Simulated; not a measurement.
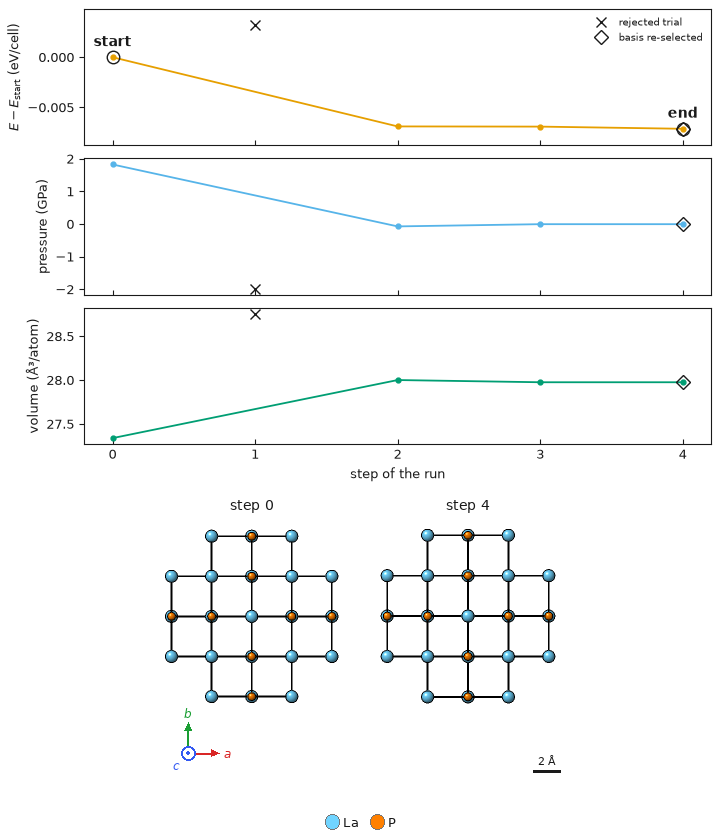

First and last geometry of a relaxation of crystalline LaP (a generated structure, set up in Fm-3m), with the history of the run. A ball-and-stick model of the conventional cell (4 times the calculation's cell), seen along the c axis. Lengths and directions refer to the drawn axes.

All numbers below come from an electronic-structure code, DFT r2SCAN, scalar-relativistic, plane waves, PAW.

Input file:
```yaml
crystal:
  lattice:
    - [0.0, 3.0124996987, 3.0124996987]
    - [3.0124996987, 0.0, 3.0124996987]
    - [3.0124996987, 3.0124996987, 0.0]
  atoms:
    - { symbol: La, position: [0.5, 0.5, 0.5] }
    - { symbol: P, position: [0.0, 0.0, 0.0] }
basis:
  ecutwfc: 500
kpoints:
  mp_grid: { grid: [12, 12, 12] }
hamiltonian:
  xc: r2scan
scf:
  occupations: { method: gaussian, width: 0.1 }
output:
  forces: true
  stress: true
  eigenvalues: true
relax:
  adjacent_minimum: "off"
  f_tol: 0.005
  max_steps: 80
  cell: { stress_tol: 0.05 }
```

Command:
```bash
dft run input.yaml --threads 2 --pin off --max-ram 5632MiB --backend cpu --events-out ev --progress --plain --runs-dir out
```

Did the run converge, and what did it change?

It converged. Over 2 accepted moves (4 points after the start) the energy falls by 7.1 meV per cell of the calculation. All forces vanish by symmetry, so only the cell relaxes. Pressure: 1.83 GPa at the start and 0.00 GPa at the end. The line search rejected the trial step at point 1 of the run. At 1 point the geometry stayed and the basis and grid were re-selected for the new cell (energy shift of 0.2 meV per cell of the calculation at most each time). No atom moves by more than 0.005 Å relative to the cell. The drawn cell changes as follows: a = b = c 6.025 → 6.071 Å (+0.8 %); the volume changes by +2.3 %. Near-neighbour distances that change, for instance: La1–P2 3.013 → 3.036 Å. The space group stays Fm-3m (No. 225).

Run time: the r2SCAN cell relaxation behind this (2 atoms in its input) took 19 s (wall time) on 2 threads of Arm Neoverse V2, with a peak memory of 0.53 GiB. The host was shared with other jobs. The program was a development build.
